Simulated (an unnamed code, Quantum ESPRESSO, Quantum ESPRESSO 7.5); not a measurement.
# The work function of Na(110), 5 layers, one monolayer of Ga on hollow sites, level by level

Wanted: work functions and the surface dipole of Na(110), 5 layers, one monolayer of Ga on hollow sites at several levels, with their cost.

Calculated with Quantum ESPRESSO 7.5; plane-wave DFT, PBE, GBRV ultrasoft pseudopotentials (geometry and cross-check by the unnamed code with PAW datasets; geometry under PBE).

## Step 1: The structure

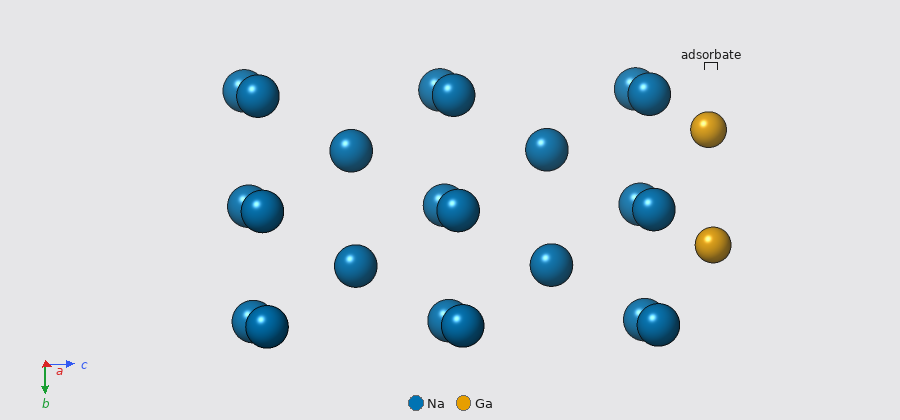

Start, viewed from the side, with the c axis across the page; sodium blue, gallium orange. 1×2×1 cells are drawn. Some periodic images of atoms are drawn too.

The cell holds 6 atoms: 5 Na and 1 Ga. Cell: a = 3.663 Å, b = 3.663 Å, c = 30.964 Å, α = 90.0°, β = 90.0°, γ = 70.5°. It derives from Na. Vacuum lies along c.

## Step 2: Geometry from the unnamed code

A relaxation in the unnamed code fixes the structure of this slab for the runs on it.

The input, input.yaml:

```yaml
crystal:
  lattice:
    - [2.9910616844, -2.115, 0.0]
    - [2.9910616844, 2.115, 0.0]
    - [0.0, 0.0, 30.9642467377]
  atoms:
    - { symbol: Na, position: [0.0, 0.0, 0.2680510871] }
    - { symbol: Na, position: [0.5, 0.5, 0.3646483565] }
    - { symbol: Na, position: [0.0, 0.0, 0.461245626] }
    - { symbol: Na, position: [0.5, 0.5, 0.5578428954] }
    - { symbol: Na, position: [0.0, 0.0, 0.6544401648] }
    - { symbol: Ga, position: [0.34, 0.34, 0.7202906262] }
kpoints:
  mp_grid: { grid: [8, 8, 1] }
hamiltonian:
  xc: pbe
scf:
  occupations: { method: fermi_dirac, width: 0.1 }
  convergence: { dr2_threshold: 1.0e-08 }
efield:
  axis: 3
  dipole_correction: true
  ramp_position: 0.97
  ramp_width: 0.04
relax:
  f_tol: 0.01
  constraints: [{ sites: [0, 1, 2] }]
output:
  write_potential: true
  write_density: true
  volumetric_format: npy
```

On the command line:

```sh
$ dft run input.yaml --threads 4 --pin off --max-ram 8192MiB --backend cpu --events-out ev --progress --plain --runs-dir out
```

Numbers of over 12 decimals in the logs are rounded to 6 here.

What it wrote:

```text
Engine: dft, aarch64-unknown-linux-gnu
Pseudopotentials: kind: paw
Pseudopotential: Na, paw, valence charge 9, recommended cutoff 420 eV (normal), Na.paw
Pseudopotential: Ga, paw, valence charge 13, recommended cutoff 420 eV (normal), Ga.paw
Functional definition: PBE
  parameter kappa = 0.804
  parameter beta = 0.066725
  exchange = pbe_x(kappa = kappa, mu = beta*pi^2/3)
  correlation = pbe_c(beta = beta)
Crystal: 6 atoms, lattice volume = 391.766 Å³
Basis set: ecut = 420 eV, 7605 PW (Γ), exchange–correlation on 50×50×432 points (8 copies of the dense FFT grid, shifted against one another)
Bands: 35, of which v1, the nominal top of the filled ones, is band 29 counted from 1 (28 counted from 0)
Symmetry: 2 space group operations
Space group: Cm (ITA 8), of the structure as read, at distance tolerance 7.3e-5 Å
k-points: 21 of 64 (time reversal used)
Non-local potential: Na, projectors of the file, l = 0: 3, l = 1: 2, l = 2: 1
Non-local potential: Ga, projectors of the file, l = 0: 2, l = 1: 2, l = 2: 3, l = 3: 1
PAW form: soft (Blöchl's): semilocal exchange-correlation on the pseudo side does not see the compensation charge
PAW one-centre angular grid: Na, 110 points (default); XC on 64 Gauss nodes
PAW one-centre angular grid: Ga, 590 points (default); XC on 64 Gauss nodes
Initial density: superposition of atomic densities (neutral atoms: chi_scale 0, normalization atom), corrected by the library's trained network
Initial wavefunctions: pseudopotential atomic-orbital guess
Functional: x = pbe(κ = 0.804, μ = 0.219515), c = pbe(β = 0.066725)
SCF iter   1: F=—  HF=-11214.107578 eV  |F-HF|=—  |Δ(HF+E_count)|=         —  Δρ=2.03e-3  dr2=1.07e0  ethr=1.77e-3  p=-0.048 e·Å  D=-2.23e-2 V/Å  ΔV_dip=0.69 eV  dr2_dipole=3.24e-1  V_vac-E_F(+/−)=3.83/3.13 eV  ⟨swp⟩=9.4  Hψ=3291  notcnv=0
efield: sawtooth ramp at fractional position 0.9700 (set: `efield.ramp_position`, or a place that a band, a saddle search or an elastic batch's reference lends), width 0.0400; the density the first Hamiltonian is built on has a dipole p = -0.048 e·Å; the dipole correction subtracts the counter field D = -2.23e-2 V/Å, which shifts the + side's vacuum level by +0.69 eV against the − side's; the planar-averaged density in the ramp window peaks in size at 1.6e-5 e/Å³
preconditioner: auto → LDOS  [metal: Δε(μ)=0.007 eV  Ē_g=3.828 eV  σ=0.100 eV  W_gap=0.02  n_scr=46 (ndim 8)  ℏωp=5.3 eV  f_vac=0.425  D(μ)=3.28/eV (n_scr^D=12)  β→1.0]
SCF iter   2: F=—  HF=-11214.060050 eV  |F-HF|=—  |Δ(HF+E_count)|=   4.75e-2  Δρ=7.15e-4  dr2=1.06e-2  ethr=1.77e-3  p=-0.076 e·Å  D=-3.51e-2 V/Å  ΔV_dip=1.09 eV  dr2_dipole=7.52e-3  V_vac-E_F(+/−)=3.94/2.86 eV  ⟨swp⟩=1.3  Hψ=918  notcnv=0
SCF iter   3: F=—  HF=-11214.059638 eV  |F-HF|=—  |Δ(HF+E_count)|=   4.12e-4  Δρ=4.67e-4  dr2=8.53e-4  ethr=1.83e-5  p=-0.073 e·Å  D=-3.36e-2 V/Å  ΔV_dip=1.04 eV  dr2_dipole=4.94e-5  V_vac-E_F(+/−)=3.92/2.87 eV  ⟨swp⟩=3.0  Hψ=1425  notcnv=0
SCF iter   4: F=—  HF=-11214.059428 eV  |F-HF|=—  |Δ(HF+E_count)|=   2.10e-4  Δρ=1.24e-4  dr2=1.63e-4  ethr=1.47e-6  p=-0.073 e·Å  D=-3.38e-2 V/Å  ΔV_dip=1.05 eV  dr2_dipole=2.00e-5  V_vac-E_F(+/−)=3.92/2.87 eV  ⟨swp⟩=2.0  Hψ=1264  notcnv=0
SCF iter   5: F=—  HF=-11214.059421 eV  |F-HF|=—  |Δ(HF+E_count)|=   7.64e-6  Δρ=7.82e-5  dr2=3.53e-5  ethr=2.80e-7  p=-0.073 e·Å  D=-3.36e-2 V/Å  ΔV_dip=1.04 eV  dr2_dipole=1.13e-6  V_vac-E_F(+/−)=3.91/2.87 eV  ⟨swp⟩=2.0  Hψ=916  notcnv=0
SCF iter   6: F=—  HF=-11214.059401 eV  |F-HF|=—  |Δ(HF+E_count)|=   1.93e-5  Δρ=1.78e-5  dr2=4.13e-6  ethr=6.08e-8  p=-0.073 e·Å  D=-3.36e-2 V/Å  ΔV_dip=1.04 eV  dr2_dipole=3.61e-8  V_vac-E_F(+/−)=3.91/2.87 eV  ⟨swp⟩=2.0  Hψ=922  notcnv=0
SCF iter   7: F=—  HF=-11214.059466 eV  |F-HF|=—  |Δ(HF+E_count)|=   6.42e-5  Δρ=5.25e-6  dr2=2.82e-7  ethr=7.13e-9  p=-0.072 e·Å  D=-3.35e-2 V/Å  ΔV_dip=1.04 eV  dr2_dipole=2.97e-8  V_vac-E_F(+/−)=3.90/2.87 eV  ⟨swp⟩=2.0  Hψ=942  notcnv=0
SCF iter   8: F=—  HF=-11214.059466 eV  |F-HF|=—  |Δ(HF+E_count)|=   5.01e-9  Δρ=1.08e-6  dr2=2.32e-8  ethr=4.87e-10  p=-0.072 e·Å  D=-3.35e-2 V/Å  ΔV_dip=1.04 eV  dr2_dipole=6.33e-9  V_vac-E_F(+/−)=3.90/2.87 eV  ⟨swp⟩=2.0  Hψ=1003  notcnv=0
SCF iter   9: F=-11214.059466 eV  HF=-11214.059466 eV  |F-HF|=3.35e-10  |Δ(HF+E_count)|=   2.00e-9  Δρ=2.43e-7  dr2=1.12e-9  ethr=1.72e-11  p=-0.072 e·Å  D=-3.35e-2 V/Å  ΔV_dip=1.04 eV  dr2_dipole=1.03e-10  V_vac-E_F(+/−)=3.90/2.87 eV  ⟨swp⟩=8.2  Hψ=4156  notcnv=0
SCF 1 converged in 9 iterations: F = -11214.059466 eV  dr2 = 1.12e-9
  greatest PAW one-centre occupation: 0.999 electrons in one spin orbital (limit 2), on the Na atom at site 4 (counted from 0), in its partial waves of l = 0
relax step   1: F+E_penalty+E_count = -11214.05946564 eV  Δ(F+E_penalty+E_count) = +0.000e0 eV  max|allowed force component| = 3.627e-1 eV/Å  Δτ_max = 0.0000 Å  (9 SCF iters, accepted)
Initial density: handed on by an earlier stage of this run
Initial wavefunctions: those handed on with the density
iter 1 solved again at ethr=3.43e-5 eV; its pass at ethr=3.10e-3 eV (dr2=1.99e-2 eV) is discarded
SCF iter   1: F=—  HF=-11214.099062 eV  |F-HF|=—  |Δ(HF+E_count)|=         —  Δρ=5.44e-4  dr2=1.29e-2  ethr=3.43e-5  p=-0.072 e·Å  D=-3.35e-2 V/Å  ΔV_dip=1.04 eV  dr2_dipole=6.03e-3  V_vac-E_F(+/−)=3.90/2.86 eV  ⟨swp⟩=1.1  Hψ=2289  notcnv=0
efield: sawtooth ramp at fractional position 0.9700 (set: `efield.ramp_position`, or a place that a band, a saddle search or an elastic batch's reference lends), width 0.0400; the density the first Hamiltonian is built on has a dipole p = -0.072 e·Å; the dipole correction subtracts the counter field D = -3.35e-2 V/Å, which shifts the + side's vacuum level by +1.04 eV against the − side's; the planar-averaged density in the ramp window peaks in size at 1.1e-5 e/Å³
preconditioner: auto → LDOS  [metal: Δε(μ)=0.021 eV  Ē_g=3.776 eV  σ=0.100 eV  W_gap=0.05  n_scr=46 (ndim 8)  ℏωp=5.3 eV  f_vac=0.424  D(μ)=3.20/eV (n_scr^D=10)  β→1.0]
SCF iter   2: F=—  HF=-11214.098326 eV  |F-HF|=—  |Δ(HF+E_count)|=   7.37e-4  Δρ=3.11e-4  dr2=4.97e-4  ethr=2.22e-5  p=-0.072 e·Å  D=-3.31e-2 V/Å  ΔV_dip=1.03 eV  dr2_dipole=3.45e-5  V_vac-E_F(+/−)=3.89/2.87 eV  ⟨swp⟩=2.0  Hψ=816  notcnv=0
SCF iter   3: F=—  HF=-11214.098337 eV  |F-HF|=—  |Δ(HF+E_count)|=   1.15e-5  Δρ=1.58e-4  dr2=2.15e-4  ethr=8.57e-7  p=-0.071 e·Å  D=-3.29e-2 V/Å  ΔV_dip=1.02 eV  dr2_dipole=2.56e-5  V_vac-E_F(+/−)=3.89/2.87 eV  ⟨swp⟩=2.0  Hψ=950  notcnv=0
[...]
SCF iter   8: F=—  HF=-11214.131590 eV  |F-HF|=—  |Δ(HF+E_count)|=   1.13e-8  Δρ=7.08e-7  dr2=3.92e-8  ethr=1.72e-11  p=-0.071 e·Å  D=-3.26e-2 V/Å  ΔV_dip=1.01 eV  dr2_dipole=3.02e-8  V_vac-E_F(+/−)=3.88/2.87 eV  ⟨swp⟩=8.2  Hψ=4149  notcnv=0
SCF iter   9: F=-11214.131590 eV  HF=-11214.131590 eV  |F-HF|=4.58e-10  |Δ(HF+E_count)|=  6.73e-11  Δρ=2.72e-7  dr2=4.23e-10  ethr=1.72e-11  p=-0.071 e·Å  D=-3.26e-2 V/Å  ΔV_dip=1.01 eV  dr2_dipole=1.71e-10  V_vac-E_F(+/−)=3.88/2.87 eV  ⟨swp⟩=6.0  Hψ=3686  notcnv=0
SCF 3 converged in 9 iterations: F = -11214.131590 eV  dr2 = 4.23e-10
relax step   3: F+E_penalty+E_count = -11214.13158989 eV  Δ(F+E_penalty+E_count) = -3.327e-2 eV  max|allowed force component| = 5.515e-2 eV/Å  Δτ_max = 0.1356 Å  (9 SCF iters, accepted)
[...]
relax step   4: F+E_penalty+E_count = -11214.13974556 eV  Δ(F+E_penalty+E_count) = -8.156e-3 eV  max|allowed force component| = 1.162e-2 eV/Å  Δτ_max = 0.1663 Å  (8 SCF iters, accepted)
[...]
relax step   5: F+E_penalty+E_count = -11214.13999401 eV  Δ(F+E_penalty+E_count) = -2.484e-4 eV  max|allowed force component| = 2.823e-3 eV/Å  Δτ_max = 0.0316 Å  (6 SCF iters, accepted)
[...]
relax step   6: F+E_penalty+E_count = -11214.14010222 eV  Δ(F+E_penalty+E_count) = -1.082e-4 eV  max|allowed force component| = 3.094e-3 eV/Å  Δτ_max = 0.0401 Å  (7 SCF iters, accepted)
[...]
relax step   7: F+E_penalty+E_count = -11214.14013331 eV  Δ(F+E_penalty+E_count) = -3.110e-5 eV  max|allowed force component| = 2.404e-3 eV/Å  Δτ_max = 0.0225 Å  (6 SCF iters, accepted)
SCF iter   1: F=—  HF=-11214.140175 eV  |F-HF|=—  |Δ(HF+E_count)|=         —  Δρ=2.15e-4  dr2=2.54e-4  ethr=6.12e-6  p=-0.070 e·Å  D=-3.25e-2 V/Å  ΔV_dip=1.00 eV  dr2_dipole=4.40e-5  V_vac-E_F(+/−)=3.88/2.87 eV  ⟨swp⟩=3.3  Hψ=1477  notcnv=0
efield: sawtooth ramp at fractional position 0.9700 (set: `efield.ramp_position`, or a place that a band, a saddle search or an elastic batch's reference lends), width 0.0400; the density the first Hamiltonian is built on has a dipole p = -0.070 e·Å; the dipole correction subtracts the counter field D = -3.25e-2 V/Å, which shifts the + side's vacuum level by +1.00 eV against the − side's; the planar-averaged density in the ramp window peaks in size at 1.5e-5 e/Å³
preconditioner: auto → LDOS  [metal: Δε(μ)=0.057 eV  Ē_g=3.770 eV  σ=0.100 eV  W_gap=0.14  n_scr=46 (ndim 8)  ℏωp=5.3 eV  f_vac=0.418  D(μ)=3.12/eV (n_scr^D=10)  β→1.0]
SCF iter   2: F=—  HF=-11214.140139 eV  |F-HF|=—  |Δ(HF+E_count)|=   3.62e-5  Δρ=7.99e-5  dr2=6.85e-5  ethr=4.38e-7  p=-0.070 e·Å  D=-3.24e-2 V/Å  ΔV_dip=1.00 eV  dr2_dipole=2.74e-5  V_vac-E_F(+/−)=3.88/2.87 eV  ⟨swp⟩=2.0  Hψ=1089  notcnv=0
SCF iter   3: F=—  HF=-11214.140099 eV  |F-HF|=—  |Δ(HF+E_count)|=   3.99e-5  Δρ=1.50e-5  dr2=4.45e-6  ethr=1.18e-7  p=-0.070 e·Å  D=-3.24e-2 V/Å  ΔV_dip=1.00 eV  dr2_dipole=2.62e-6  V_vac-E_F(+/−)=3.88/2.87 eV  ⟨swp⟩=2.0  Hψ=903  notcnv=0
SCF iter   4: F=—  HF=-11214.140168 eV  |F-HF|=—  |Δ(HF+E_count)|=   6.91e-5  Δρ=7.46e-6  dr2=3.44e-7  ethr=7.68e-9  p=-0.070 e·Å  D=-3.24e-2 V/Å  ΔV_dip=1.00 eV  dr2_dipole=1.05e-7  V_vac-E_F(+/−)=3.88/2.87 eV  ⟨swp⟩=2.0  Hψ=800  notcnv=0
SCF iter   5: F=—  HF=-11214.140168 eV  |F-HF|=—  |Δ(HF+E_count)|=   9.16e-8  Δρ=2.01e-6  dr2=3.53e-8  ethr=5.93e-10  p=-0.070 e·Å  D=-3.24e-2 V/Å  ΔV_dip=1.00 eV  dr2_dipole=1.14e-8  V_vac-E_F(+/−)=3.88/2.87 eV  ⟨swp⟩=2.0  Hψ=931  notcnv=0
SCF iter   6: F=—  HF=-11214.140168 eV  |F-HF|=—  |Δ(HF+E_count)|=   8.32e-9  Δρ=1.72e-6  dr2=2.05e-8  ethr=1.72e-11  p=-0.070 e·Å  D=-3.24e-2 V/Å  ΔV_dip=1.00 eV  dr2_dipole=1.03e-8  V_vac-E_F(+/−)=3.88/2.87 eV  ⟨swp⟩=7.9  Hψ=3870  notcnv=0
SCF iter   7: F=-11214.140168 eV  HF=-11214.140168 eV  |F-HF|=9.13e-10  |Δ(HF+E_count)|=   5.33e-9  Δρ=1.81e-7  dr2=7.65e-10  ethr=1.72e-11  p=-0.070 e·Å  D=-3.24e-2 V/Å  ΔV_dip=1.00 eV  dr2_dipole=4.41e-10  V_vac-E_F(+/−)=3.88/2.87 eV  ⟨swp⟩=5.6  Hψ=3583  notcnv=0
SCF 8 converged in 7 iterations: F = -11214.140168 eV  dr2 = 7.65e-10
relax step   8: F+E_penalty+E_count = -11214.14016824 eV  Δ(F+E_penalty+E_count) = -3.493e-5 eV  max|allowed force component| = 1.420e-3 eV/Å  Δτ_max = 0.0335 Å  (7 SCF iters, accepted)
NSCF: frozen V_eff on 21 k-points
the band table was solved once a step of the walk had ended and its energy, with any forces and stress, was formed, with the checks that follow a solve (3154 applications of the Hamiltonian). They found nothing against the state; the energy, forces and stress were not computed again (output.eigenvalues in the input reference)
WARN: The output density's exchange-correlation potential varies sharply where the density is thin. Do not read a vacuum level from v_tot or v_xc, or from such a field of the output density. On a cell that repeats whose density bears no net charge and no dipole along the vacuum's axis use v_es (v_loc + v_h of the components); under efield.dipole_correction with no amplitude use v_es + v_field, which holds any externa [...]
SCF converged after 7 iterations
Free energy (F): -11214.140168 eV
Harris-Foulkes:  -11214.140168 eV  (|F-HF|=9.13e-10)
Internal energy: -11214.035639 eV  (E = F + TS)
E sigma→0 (E₀):  -11214.087904 eV
Entropy (-TS):   -0.104529 eV (-17.422 meV/atom)
Fermi energy:    -0.281739 eV
Dipole field:    D = -0.032459 V/Å  (p = -0.070275 e·Å, saw-weighted, corrected)
Work function:   Φ+ = 3.8758 eV   Φ− = 2.8707 eV
Levels:          The Fermi level and band energies are counted from a zero that moves with the ramp; work functions are not
--- Per-component energies (eV) ---
  E_band       = -1462.430995
  E_kinetic    = 712.126335
  E_local      = -32973.697431  (includes V_loc(G=0)·N_el)
  E_nonlocal   = 995.986862
  E_hartree    = 15352.161594
  E_xc         = -259.050531
  E_vxc        = -301.396365  (∫ρ·V_xc dr)
  E_paw        = -3299.150653  (= ΣΔE_a)
  E_vpaw       = -601.574733  (= ΣTr[D̂ρ^β])
  E_aug_tail   = -0.000267  (compensation charges beyond the density's cutoff)
  E_efield     = 0.001141  (sawtooth field / dipole correction)
  E_vefield    = 1.804214  (∫n·V_field dr)
  E_ewald      = 8257.587313
  E_smearing   = -0.104529  (= −TS)
  E_closure    = 0.000000  (closes the sum)
  Σ components = -11214.140168   (vs F -11214.140168, Δ=0.00e0)
--- Forces (eV/Å), atoms counted from 1 ---
  atom   1  Na     0.00000161     0.00000000     0.02264368
  atom   2  Na    -0.00005258     0.00000000    -0.00534095
  atom   3  Na    -0.00138992     0.00000000    -0.01603980
  atom   4  Na     0.00015180     0.00000000    -0.00016831
  atom   5  Na     0.00142017     0.00000000     0.00010948
  atom   6  Ga    -0.00013057     0.00000000    -0.00120572
  max |Σ_I F_I| component: 1.62e-6 eV/Å
--- Band table (eV; the first three rows and the last of 21) ---
  k-point 0: bands = [... 25 lower, -6.8971, -3.3864, -2.9696, -2.3052, -1.5060, -0.5803, 0.3392, 1.6922, ... 2 higher]
  k-point 1: bands = [... 25 lower, -6.7335, -3.1841, -2.7695, -2.1088, -1.3143, -0.3933, 0.5198, 1.8777, ... 2 higher]
  k-point 2: bands = [... 25 lower, -6.2651, -2.5821, -2.1749, -1.5282, -0.7515, 0.1537, 0.8507, 1.0732, ... 2 higher]
  k-point 20: bands = [... 25 lower, -4.3781, -1.1798, 0.5825, 0.9435, 1.0144, 1.2577, 1.5676, 1.5967, ... 2 higher]
--- Relaxed structure (8 steps of the walk, 8 accepted, 0 SCFs on fresh bases) ---
  F+E_penalty+E_count = -11214.14016824 eV   max|allowed force component| = 1.420e-3 eV/Å
  atoms:
    - { symbol: Na, position: [0.0, 0.0, 0.2680510871] }
    - { symbol: Na, position: [0.500000, 0.500000, 0.3646483565] }
    - { symbol: Na, position: [0.0, 0.0, 0.461245626] }
    - { symbol: Na, position: [0.485208, 0.485208, 0.556860] }
    - { symbol: Na, position: [-0.031943, -0.031943, 0.653586] }
    - { symbol: Ga, position: [0.409923, 0.409923, 0.728716] }
```

Elapsed: 63 s, on 4 threads of Arm Neoverse N1, shared host; peak memory 0.75 GiB.

Step by step:

```
step  energy less that of the first step (eV)  largest force component (eV/Å)
   1                                   0.0000                          0.3627
   2                                  -0.0389                          0.2202
   3                                  -0.0721                          0.0552
   4                                  -0.0803                          0.0116
   5                                  -0.0805                          0.0028
   6                                  -0.0806                          0.0031
   7                                  -0.0807                          0.0024
   8                                  -0.0807                          0.0014
```

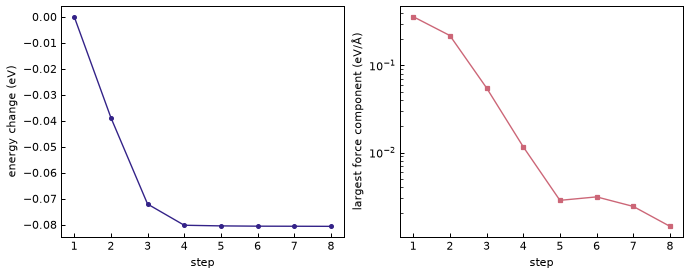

Energy and largest force along the relaxation.

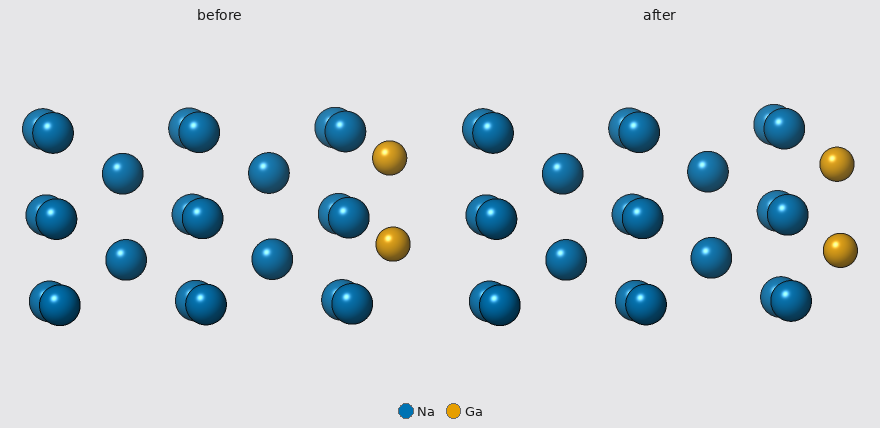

Before and after, at one scale.

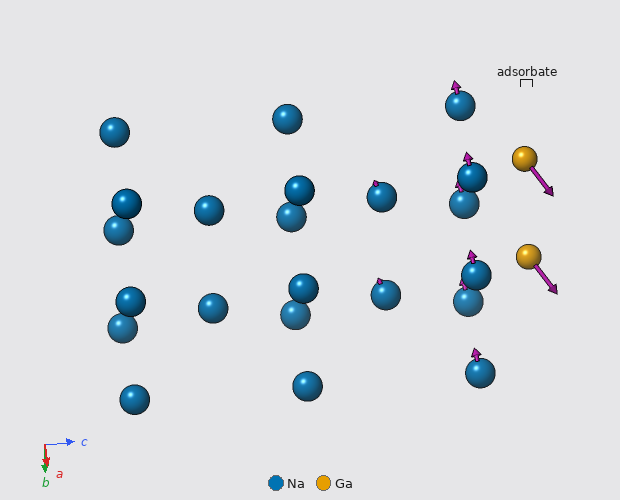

Displacements in the relaxation, exaggerated; the longest in the cell stands for 0.49 Å. 1×2×1 cells are drawn. Some periodic images of atoms are drawn too.

The atoms that moved most (Å):

```
atom      dx     dy      dz  length
 Ga6   0.418  0.000   0.261   0.493
 Na5  -0.191  0.000  -0.026   0.193
 Na4  -0.088  0.000  -0.030   0.094
```

Final coordinates:

```cif
data_structure
_symmetry_space_group_name_H-M 'P 1'
_symmetry_Int_Tables_number 1
_cell_length_a 3.6633
_cell_length_b 3.6633
_cell_length_c 30.9642
_cell_angle_alpha 90.000
_cell_angle_beta 90.000
_cell_angle_gamma 70.529
_cell_volume 391.77
loop_
_atom_site_label
_atom_site_type_symbol
_atom_site_fract_x
_atom_site_fract_y
_atom_site_fract_z
_atom_site_occupancy
Na1 Na 0.00000 0.00000 0.26805 1
Na2 Na 0.50000 0.50000 0.36465 1
Na3 Na 0.00000 0.00000 0.46125 1
Na4 Na 0.48521 0.48521 0.55686 1
Na5 Na 0.96806 0.96806 0.65359 1
Ga6 Ga 0.40992 0.40992 0.72872 1
```

The relaxation lowers the energy by 13 meV an atom. Held were the atoms numbered 1, 2 and 3; the forces quoted are those on the free ones.

Numbers from this step:

```
free energy                     : -11214.1402 eV
energy at zero smearing         : -11214.0879 eV
smearing term TS                : 0.1045 eV
Fermi energy                    : -0.2817 eV
symmetry operations             : 2
work function of the upper face : 3.876 eV
work function of the lower face : 2.871 eV
dipole along the normal         : -0.07028 e·Å
```

(Continued in part 2 of 7.)

[Logs are printed without paths, hosts, clocks, repeated set-up lines and the standing remarks that a program may print on its own settings, such as how far it seeks lower states.]

[Hosts, paths, dates, database ids (printed as entryN), source tags and the programs' standing remarks are cut or masked in the printed files.]

[Maps of the electrostatic potential energy from the unnamed code leave out the sawtooth potential of an applied field or a dipole correction, so their vacuum need not be flat; planar profiles and work functions include it.]
